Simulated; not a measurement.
**Scatterers in a linear Pt chain**

Aim: how strongly do single defects scatter electrons in this chain?

Method: DFT PBE, plane waves, PAW; relaxation of a chain's period, in the first sound run; inputs show where later runs differ.

**1. Set-up**

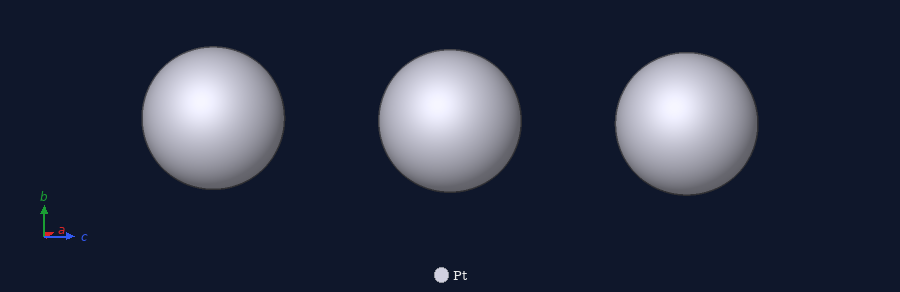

Start, viewed from the side, with the c axis across the page; platinum light grey. 1×1×2 cells are drawn. Some periodic images of atoms are drawn too.

The cell holds 1 atom: 1 Pt. Its edges and angles: a = 7.500 Å, b = 7.500 Å, c = 2.530 Å, α = 90.0°, β = 90.0°, γ = 90.0°. Vacuum lies along a and b. The structure's axis is c.

**2. Relaxing the period**

Band widths follow the bond lengths, so the chain is relaxed first. The atoms and the third cell vector are free; the box across stays fixed as vacuum. Moments are seeded so that a magnetic state can form if it lies lower. A Fermi-Dirac smearing is set since the result may be a metal. The pressure printed is a third of the stress's trace over the whole box, vacuum included; only the stress along the axis is relaxed.

The input, input.yaml:

```yaml
crystal:
  lattice:
    - [7.5, 0.0, 0.0]
    - [0.0, 7.5, 0.0]
    - [0.0, 0.0, 2.5296]
  atoms:
    - { symbol: Pt, position: [0.5, 0.5, 0.0], spin: 0.6 }
magnetization:
  spin_polarized: true
kpoints:
  mp_grid: { grid: [1, 1, 32] }
scf:
  occupations: { method: fermi_dirac, width: 0.05 }
hamiltonian:
  xc: pbe
relax:
  cell: { fix: [a, b, alpha, beta, gamma] }
  max_steps: 60
```

Command:

```
dft run input.yaml --threads 4 --pin off --max-ram 8192MiB --backend cpu --events-out ev --progress --plain --runs-dir out
```

Numbers of over 12 decimals in the logs are rounded to 6 here.

The program printed:

```text
Engine: dft, aarch64-unknown-linux-gnu
Pseudopotentials: kind: paw
Pseudopotential: Pt, paw, valence charge 18, recommended cutoff 420 eV (normal), Pt.paw
Functional definition: PBE
  parameter kappa = 0.804
  parameter beta = 0.066725
  exchange = pbe_x(kappa = kappa, mu = beta*pi^2/3)
  correlation = pbe_c(beta = beta)
Crystal: 1 atoms, lattice volume = 142.290 Å³
Basis set: ecut = 420 eV, 2777 PW (Γ), exchange–correlation on 108×108×36 points (8 copies of the dense FFT grid, shifted against one another)
Bands: 14, of which v1, the nominal top of the filled ones, is band 9 counted from 1 (8 counted from 0)
Symmetry: 16 space group operations
Space group: P4/mmm (ITA 123), of the structure as read, at distance tolerance 5.2e-5 Å
Magnetic group: BNS 123.339 (UNI 999), of the structure as read, at distance tolerance 5.2e-5 Å
k-points: 17 of 32
Non-local potential: Pt, projectors of the file, l = 0: 3, l = 1: 2, l = 2: 2, l = 3: 1
PAW form: soft (Blöchl's): semilocal exchange-correlation on the pseudo side does not see the compensation charge
PAW one-centre angular grid: Pt, 590 points (default); XC on 64 Gauss nodes
Initial density: superposition of atomic densities (neutral atoms: chi_scale 0, normalization atom)
Starting moments: Σ|m| = 0.6 μB on 1 of 1 site
Initial wavefunctions: pseudopotential atomic-orbital guess
Functional: x = pbe(κ = 0.804, μ = 0.219515), c = pbe(β = 0.066725)
iter 1 solved again at ethr=2.84e-3 eV; its pass at ethr=3.10e-3 eV (dr2=5.10e-1 eV) is discarded
SCF iter   1: F=—  HF=-12520.005916 eV  |F-HF|=—  |Δ(HF+E_count)|=         —  Δρ=1.17e-2 (↑1.13e-2 ↓1.17e-2)  dr2=5.11e-1  dr2_m=6.74e-3  M=0.564 μB ∫|m|=0.564 μB  β_m=0.30  ethr=2.84e-3  ⟨swp⟩=1.0  Hψ=3062  notcnv=0
Mixer restart at iter 1: flushing history
preconditioner: auto → LDOS  [metal: Δε(μ)=0.104 eV  Ē_g=7.377 eV  σ=0.050 eV  W_gap=0.46  n_scr=20 (ndim 8)  ℏωp=9.8 eV  f_vac=0.709  D(μ)=3.51/eV (n_scr^D=20)]
spin=Collinear: LDOS preconditioning applied to the charge; magnetization (m = ρ↑ − ρ↓) channel mixes plain (no charge-response kernel on spin).
SCF iter   2: F=—  HF=-12520.052017 eV  |F-HF|=—  |Δ(HF+E_count)|=   4.61e-2  Δρ=7.44e-3 (↑6.92e-3 ↓7.44e-3)  dr2=1.62e-1  dr2_m=4.71e-3  M=0.541 μB ∫|m|=0.542 μB  β_m=0.50  ethr=2.84e-3  ⟨swp⟩=2.1  Hψ=628  notcnv=0
SCF iter   3: F=—  HF=-12520.189926 eV  |F-HF|=—  |Δ(HF+E_count)|=         —  Δρ=5.05e-3 (↑4.55e-3 ↓5.05e-3)  dr2=8.17e-3  dr2_m=2.39e-2  M=0.285 μB ∫|m|=0.285 μB  β_m=0.50  ethr=9.01e-4  ⟨swp⟩=2.2  Hψ=970  notcnv=0
Mixer restart at iter 3: flushing history
SCF iter   4: F=—  HF=-12520.203514 eV  |F-HF|=—  |Δ(HF+E_count)|=   1.36e-2  Δρ=3.54e-3 (↑3.54e-3 ↓3.32e-3)  dr2=2.19e-3  dr2_m=1.35e-2  M=0.219 μB ∫|m|=0.219 μB  β_m=0.70  ethr=4.54e-5  ⟨swp⟩=2.8  Hψ=936  notcnv=0  defer=7
SCF iter   5: F=—  HF=-12520.213314 eV  |F-HF|=—  |Δ(HF+E_count)|=   9.80e-3  Δρ=1.09e-3 (↑6.78e-4 ↓1.09e-3)  dr2=6.82e-4  dr2_m=8.23e-4  M=0.088 μB ∫|m|=0.088 μB  β_m=0.75  ethr=1.22e-5  ⟨swp⟩=2.0  Hψ=943  notcnv=0  defer=8
SCF iter   6: F=—  HF=-12520.213350 eV  |F-HF|=—  |Δ(HF+E_count)|=   3.67e-5  Δρ=5.56e-4 (↑3.57e-4 ↓5.56e-4)  dr2=3.39e-5  dr2_m=2.53e-4  M=0.048 μB ∫|m|=0.048 μB  β_m=0.88  ethr=3.79e-6  ⟨swp⟩=2.1  Hψ=830  notcnv=0  defer=10
SCF iter   7: F=—  HF=-12520.213654 eV  |F-HF|=—  |Δ(HF+E_count)|=   3.04e-4  Δρ=1.55e-4 (↑1.05e-4 ↓1.55e-4)  dr2=1.95e-5  dr2_m=1.59e-5  M=0.012 μB ∫|m|=0.012 μB  β_m=0.87  ethr=1.89e-7  ⟨swp⟩=2.0  Hψ=865  notcnv=0  defer=10
SCF iter   8: F=—  HF=-12520.213621 eV  |F-HF|=—  |Δ(HF+E_count)|=   3.32e-5  Δρ=3.61e-5 (↑2.57e-5 ↓3.61e-5)  dr2=1.06e-6  dr2_m=8.58e-7  M=0.003 μB ∫|m|=0.003 μB  β_m=0.94  ethr=1.08e-7  ⟨swp⟩=2.0  Hψ=695  notcnv=0  defer=10
SCF iter   9: F=—  HF=-12520.213625 eV  |F-HF|=—  |Δ(HF+E_count)|=   4.54e-6  Δρ=1.50e-5 (↑7.51e-6 ↓1.50e-5)  dr2=1.43e-7  dr2_m=9.75e-8  M=0.001 μB ∫|m|=0.001 μB  β_m=0.91  ethr=5.86e-9  ⟨swp⟩=2.0  Hψ=752  notcnv=0  defer=10
SCF iter  10: F=—  HF=-12520.213626 eV  |F-HF|=—  |Δ(HF+E_count)|=   1.77e-7  Δρ=3.03e-6 (↑3.03e-6 ↓2.19e-6)  dr2=3.77e-9  dr2_m=6.88e-9  M=0.000 μB ∫|m|=0.000 μB  β_m=0.96  ethr=7.96e-10  ⟨swp⟩=2.1  Hψ=748  notcnv=0  defer=10
SCF iter  11: F=—  HF=-12520.213626 eV  |F-HF|=—  |Δ(HF+E_count)|=   1.20e-8  Δρ=3.99e-7 (↑3.99e-7 ↓3.68e-7)  dr2=2.04e-10  dr2_m=1.71e-10  M=0.000 μB ∫|m|=0.000 μB  β_m=0.98  ethr=2.10e-11  ⟨swp⟩=2.0  Hψ=788  notcnv=0  defer=10
SCF iter  12: F=-12520.213626 eV  HF=-12520.213626 eV  |F-HF|=1.82e-12  |Δ(HF+E_count)|=  2.20e-10  Δρ=9.66e-8 (↑5.91e-8 ↓9.66e-8)  dr2=7.44e-12  dr2_m=4.02e-12  M=-0.000 μB ∫|m|=0.000 μB  ethr=1.13e-12  ⟨swp⟩=1.0  Hψ=1378  notcnv=0
WARN: the starting moments were not kept: the SCF closed with an absolute magnetisation of 2.9e-6 μB, where they sum to 0.6 μB in size (1 site). That is at most 0.1 of that sum. Measured as dr2_m measures the in/out step, that magnetisation stands 3.3e-12 eV from none, at or under the dr2_threshold of 1.0e-7 eV: it is no larger than a step whose dr2_m would equal this threshold. The system may hold no moment; this SC [...]
SCF 1 converged in 12 iterations: F = -12520.213626 eV  dr2 = 7.44e-12
  greatest PAW one-centre occupation: 1.000 electrons in one spin orbital (limit 2), on the Pt atom at site 0 (counted from 0), in its partial waves of l = 0
relax step   1: F+E_penalty+E_count = -12520.21362560 eV  Δ(F+E_penalty+E_count) = +0.000e0 eV  max|allowed force component| = 0.000e0 eV/Å  Δτ_max = 0.0000 Å  P = -1.938 GPa  Ω = 142.290 Å³  fix = [a, b, alpha, beta, gamma]  reactions: a -0.103, b -0.103 GPa  (12 SCF iters, dr2 threshold 1.00e-7 eV, accepted)
Crystal: 1 atoms, lattice volume = 135.353 Å³
Basis set: ecut = 420 eV, 2625 PW (Γ), exchange–correlation on 108×108×36 points (8 copies of the dense FFT grid, shifted against one another)
Initial density: handed on by an earlier stage of this run
Starting moments: Σ|m| = 0.6 μB on 1 of 1 site; this step starts from the density that it was given
Initial wavefunctions: those handed on with the density
iter 1 solved again at ethr=2.70e-5 eV; its pass at ethr=3.10e-3 eV (dr2=4.86e-3 eV) is discarded
SCF iter   1: F=—  HF=-12520.399094 eV  |F-HF|=—  |Δ(HF+E_count)|=         —  Δρ=1.53e-3 (↑1.53e-3 ↓1.12e-3)  dr2=4.72e-3  dr2_m=1.10e-4  M=0.021 μB ∫|m|=0.021 μB  β_m=0.65  ethr=2.70e-5  ⟨swp⟩=1.6  Hψ=3393  notcnv=0
preconditioner: auto → LDOS  [metal: Δε(μ)=0.053 eV  Ē_g=7.984 eV  σ=0.050 eV  W_gap=0.24  n_scr=8 (ndim 8)  ℏωp=10.1 eV  f_vac=0.710  D(μ)=1.68/eV (n_scr^D=8)]
[...]
iter 6 did not close the SCF: its close was put off for a magnetic moment that had not settled (scf_convergence_deferred on its scf_iter line)
SCF iter   6: F=-12520.409228 eV  HF=-12520.409228 eV  |F-HF|=6.71e-9  |Δ(HF+E_count)|=   4.08e-8  Δρ=1.72e-6 (↑1.72e-6 ↓1.29e-6)  dr2=1.00e-9  dr2_m=2.29e-9  M=0.000 μB ∫|m|=0.000 μB  β_m=0.90  ethr=5.56e-10  ⟨swp⟩=2.1  Hψ=1579  notcnv=0
iter 7 did not close the SCF: its close was put off for a magnetic moment that had not settled (scf_convergence_deferred on its scf_iter line)
SCF iter   7: F=-12520.409228 eV  HF=-12520.409228 eV  |F-HF|=3.46e-11  |Δ(HF+E_count)|=   8.11e-9  Δρ=1.98e-7 (↑1.68e-7 ↓1.98e-7)  dr2=2.00e-11  dr2_m=2.86e-11  M=0.000 μB ∫|m|=0.000 μB  β_m=0.95  ethr=5.58e-12  ⟨swp⟩=1.0  Hψ=1411  notcnv=0
SCF iter   8: F=-12520.409228 eV  HF=-12520.409228 eV  |F-HF|=5.46e-12  |Δ(HF+E_count)|=  4.73e-11  Δρ=3.96e-8 (↑3.96e-8 ↓1.89e-8)  dr2=1.30e-12  dr2_m=6.59e-13  M=0.000 μB ∫|m|=0.000 μB  ethr=1.00e-12  ⟨swp⟩=1.0  Hψ=1108  notcnv=0
the starting moments were not kept: the SCF closed with an absolute magnetisation of 1.3e-6 μB, where they sum to 0.6 μB in size (1 site). That is at most 0.1 of that sum. Measured as dr2_m measures the in/out step, that magnetisation stands 7.5e-13 eV from none, at or under the dr2_threshold of 1.0e-7 eV: it is no larger than a step whose dr2_m would equal this threshold.
SCF 3 converged in 8 iterations: F = -12520.409228 eV  dr2 = 1.30e-12
relax step   3: F+E_penalty+E_count = -12520.40922775 eV  Δ(F+E_penalty+E_count) = -1.225e-2 eV  max|allowed force component| = 0.000e0 eV/Å  Δτ_max = 0.0000 Å  P = +0.614 GPa  Ω = 130.138 Å³  energy of the carried Pulay correction = +1.420e-3 eV  fix = [a, b, alpha, beta, gamma]  reactions: a -0.103, b -0.103 GPa  (8 SCF iters, dr2 threshold 1.00e-7 eV, accepted)
[...]
relax step   4: F+E_penalty+E_count = -12520.42194182 eV  Δ(F+E_penalty+E_count) = -1.271e-2 eV  max|allowed force component| = 0.000e0 eV/Å  Δτ_max = 0.0000 Å  P = -0.081 GPa  Ω = 132.273 Å³  energy of the carried Pulay correction = +1.169e-3 eV  fix = [a, b, alpha, beta, gamma]  reactions: a -0.104, b -0.104 GPa  (7 SCF iters, dr2 threshold 1.00e-7 eV, accepted)
Basis set: ecut = 420 eV, 2583 PW (Γ), exchange–correlation on 108×108×32 points (8 copies of the dense FFT grid, shifted against one another)
Initial wavefunctions: pseudopotential atomic-orbital guess (no wavefunctions were taken with the density)
iter 1 solved again at ethr=3.65e-7 eV; its pass at ethr=3.10e-3 eV (dr2=6.57e-5 eV) is discarded
SCF iter   1: F=—  HF=-12520.420653 eV  |F-HF|=—  |Δ(HF+E_count)|=         —  Δρ=7.94e-5 (↑7.94e-5 ↓7.94e-5)  dr2=6.37e-6  dr2_m=1.66e-11  M=-0.000 μB ∫|m|=0.000 μB  β_m=0.65  ethr=3.65e-7  ⟨swp⟩=3.2  Hψ=3826  notcnv=0
preconditioner: auto → LDOS  [metal: Δε(μ)=0.084 eV  Ē_g=8.251 eV  σ=0.050 eV  W_gap=0.37  n_scr=8 (ndim 8)  ℏωp=10.2 eV  f_vac=0.711  D(μ)=1.55/eV (n_scr^D=8)]
spin=Collinear: LDOS preconditioning applied to the charge; magnetization (m = ρ↑ − ρ↓) channel mixes plain (no charge-response kernel on spin).
SCF iter   2: F=—  HF=-12520.420658 eV  |F-HF|=—  |Δ(HF+E_count)|=   5.02e-6  Δρ=2.55e-5 (↑2.55e-5 ↓2.55e-5)  dr2=4.89e-7  dr2_m=3.78e-12  M=-0.000 μB ∫|m|=0.000 μB  β_m=0.57  ethr=3.54e-8  ⟨swp⟩=2.2  Hψ=775  notcnv=0
SCF iter   3: F=—  HF=-12520.420659 eV  |F-HF|=—  |Δ(HF+E_count)|=   6.06e-7  Δρ=6.44e-6 (↑6.44e-6 ↓6.43e-6)  dr2=4.00e-8  dr2_m=8.86e-13  M=-0.000 μB ∫|m|=0.000 μB  β_m=0.73  ethr=2.72e-9  ⟨swp⟩=2.3  Hψ=690  notcnv=0
SCF iter   4: F=—  HF=-12520.420659 eV  |F-HF|=—  |Δ(HF+E_count)|=   1.24e-7  Δρ=9.43e-7 (↑9.42e-7 ↓9.43e-7)  dr2=2.40e-9  dr2_m=1.07e-13  M=-0.000 μB ∫|m|=0.000 μB  β_m=0.69  ethr=2.22e-10  ⟨swp⟩=2.1  Hψ=660  notcnv=0
SCF iter   5: F=—  HF=-12520.420659 eV  |F-HF|=—  |Δ(HF+E_count)|=   5.64e-9  Δρ=2.45e-7 (↑2.38e-7 ↓2.45e-7)  dr2=1.65e-10  dr2_m=3.50e-14  M=-0.000 μB ∫|m|=0.000 μB  β_m=0.67  ethr=1.33e-11  ⟨swp⟩=2.6  Hψ=794  notcnv=0
SCF iter   6: F=—  HF=-12520.420659 eV  |F-HF|=—  |Δ(HF+E_count)|=   4.86e-8  Δρ=3.34e-8 (↑3.20e-8 ↓3.34e-8)  dr2=1.19e-12  dr2_m=6.02e-15  M=-0.000 μB ∫|m|=0.000 μB  β_m=0.72  ethr=1.00e-12  ⟨swp⟩=2.3  Hψ=752  notcnv=0
SCF iter   7: F=-12520.420659 eV  HF=-12520.420659 eV  |F-HF|=1.82e-12  |Δ(HF+E_count)|=  1.82e-12  Δρ=7.46e-9 (↑7.46e-9 ↓6.78e-9)  dr2=1.30e-13  dr2_m=5.31e-16  M=-0.000 μB ∫|m|=0.000 μB  ethr=1.00e-12  ⟨swp⟩=3.8  Hψ=1808  notcnv=0
the starting moments were not kept: the SCF closed with an absolute magnetisation of 3.7e-8 μB, where they sum to 0.6 μB in size (1 site). That is at most 0.1 of that sum. Measured as dr2_m measures the in/out step, that magnetisation stands 6.4e-16 eV from none, at or under the dr2_threshold of 1.0e-11 eV: it is no larger than a step whose dr2_m would equal this threshold.
SCF 5 converged in 7 iterations: F = -12520.420659 eV  dr2 = 1.30e-13
relax step   5: F+E_penalty+E_count = -12520.42065865 eV  Δ(F+E_penalty+E_count) = +1.283e-3 eV  max|allowed force component| = 0.000e0 eV/Å  Δτ_max = 0.0000 Å  P = -0.081 GPa  Ω = 132.273 Å³  fix = [a, b, alpha, beta, gamma]  reactions: a -0.102, b -0.102 GPa  stress off target by 3.75e-2 GPa on what of the cell is left free  SCF on the basis re-selected at this cell (its energy is not comparable with the rows above)  (7 SCF iters)
basis re-selected at this cell: Δ(F+E_penalty+E_count) = +1.283e-3 eV, ΔP = +0.001 GPa vs the last step (what re-selecting the basis moved, of the pressure what is left beyond the Pulay correction that the steps carried, after the strain that the cell walked since its last selection, with what the two solves' SCF thresholds leave and, on support functions, any second-order correction that the steps lacked; it is no measure of the basis error at this ecutwfc). The dense FFT grid was sized anew with the basis: this SCF ran on 54×54×16 points, the steps before it on 54×54×18, so part of this shift can come from that change (see relax.cell in the input reference). [rest of the remark cut]
SCF converged after 7 iterations
Magnetization: -0.0000 μB (9.0000 up, 9.0000 down)
Absolute magnetization: 0.0000 μB (∫|ρ↑−ρ↓|, with the PAW one-centre terms)
Spin contamination: 0.0000 ħ² per cell (⟨S²⟩ above its minimum at these occupations)
Per-site moments (μB) at R_I (Å): [(-2.701743260062344e-8, 0.970000)]
Free energy (F): -12520.420659 eV
Harris-Foulkes:  -12520.420659 eV  (|F-HF|=1.82e-12)
Internal energy: -12520.408357 eV  (E = F + TS)
E sigma→0 (E₀):  -12520.414508 eV
Entropy (-TS):   -0.012301 eV (-12.301 meV/atom)
Fermi energy:    -2.799117 eV
--- Per-component energies (eV) ---
  E_band       = -575.901414
  E_kinetic    = 636.562105
  E_local      = -5406.788342  (includes V_loc(G=0)·N_el)
  E_nonlocal   = 201.842073
  E_hartree    = 2291.274949
  E_xc         = -259.005856
  E_vxc        = -298.766165  (∫ρ·V_xc dr)
  E_paw        = -9455.307257  (= ΣΔE_a)
  E_vpaw       = -291.301165  (= ΣTr[D̂ρ^β])
  E_aug_tail   = 0.000199  (compensation charges beyond the density's cutoff)
  E_ewald      = -528.986228
  E_smearing   = -0.012301  (= −TS)
  E_closure    = 0.000000  (closes the sum)
  Σ components = -12520.420659   (vs F -12520.420659, Δ=0.00e0)
--- Forces (eV/Å), atoms counted from 1 ---
  atom   1  Pt     0.00000000     0.00000000     0.00000000
  max |Σ_I F_I| component: 2.02e-28 eV/Å
--- Stress (GPa, compression-positive) ---
       -0.102381       0.000000       0.000000
        0.000000      -0.102381       0.000000
        0.000000       0.000000      -0.037548
  P = ⅓ Tr σ = -0.0808 GPa (-0.808 kbar)
--- Relaxed structure (4 steps of the walk, 4 accepted, 1 SCFs on fresh bases) ---
  F+E_penalty+E_count = -12520.42065865 eV   max|allowed force component| = 0.000e0 eV/Å   (the final SCF, on the basis selected at the relaxed cell)
  cell:  # Å, volume = 132.2728 Å³
    - [7.5, 0.0, 0.0]
    - [0.0, 7.5, 0.0]
    - [0.0, 0.0, 2.351516]
  atoms:
    - { symbol: Pt, position: [0.5, 0.5, 0.0] }
```

Wall time 12 s (4 threads of Arm Neoverse N1, shared host); peak memory 0.4 GiB.

The steps of the relaxation:

```tsv
step	energy less that of the first step (eV)	largest force component (eV/Å)	pressure (GPa)	volume (Å³)
1	0.0000	0.0000	-1.94	142.29
2	-0.1833	0.0000	-0.87	135.35
3	-0.1956	0.0000	0.61	130.14
4	-0.2083	0.0000	-0.08	132.27
5*	-0.2070	0.0000	-0.08	132.27
```

Relaxation steps marked * repeat the geometry before them on a plane-wave basis chosen anew for their cell, so energy and pressure can jump there.

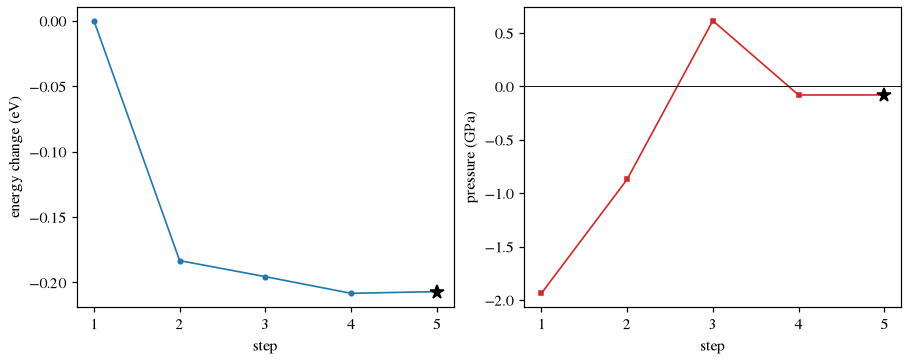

Energy and pressure along the relaxation. Stars mark steps on a basis chosen anew.

```tsv
cell as run	before	after	change
c (Å)	2.530	2.352	-7.0 %
```

Final coordinates:

```
Pt
1.0
     7.50000    0.00000    0.00000
     0.00000    7.50000    0.00000
     0.00000    0.00000    2.35152
Pt
1
Direct
  0.50000 0.50000 0.00000
```

Numbers from this step:

- energy at zero smearing: -12520.4145 eV
- cell length along the wire: 2.352 Å

The cell's length comes to 2.352 Å with no moment.

(Continued in part 2 of 5.)

[Logs are printed without paths, hosts, clocks, repeated set-up lines and the standing remarks that a program may print on its own settings, such as how far it seeks lower states.]

[Hosts, paths, dates, database ids (printed as entryN), source tags and the programs' standing remarks are cut or masked in the printed files.]
